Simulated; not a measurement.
# Plane spacings at the Sr(100) surface

A slab of four planes of Sr, cut to show its Sr(100) face. The atoms were relaxed with RPBE. Deeper planes are drawn paler.

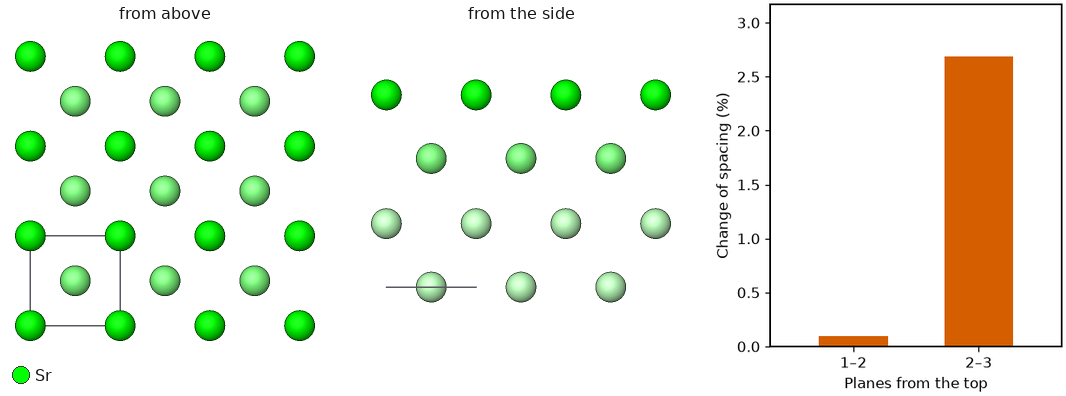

Before relaxing, all planes stood 3.040 Å apart, as in the crystal. The two lowest planes were held in place. The outermost spacing grows to 3.043 Å, by 0.1 %, and the one below it grows by 2.7 %. A surface atom has eight nearest neighbours, an atom inside the crystal twelve. The slab is thin and keeps the crystal's measured lattice constant in the plane, not the one that RPBE would give, so the percentages describe this slab better than a thick crystal.

Cost of the run (relaxation of atoms, RPBE, Sr, 4 atoms, k-mesh 7×7×1, cutoff 420 eV): 10 s of wall time on 4 threads of Arm Neoverse V1, shared host.
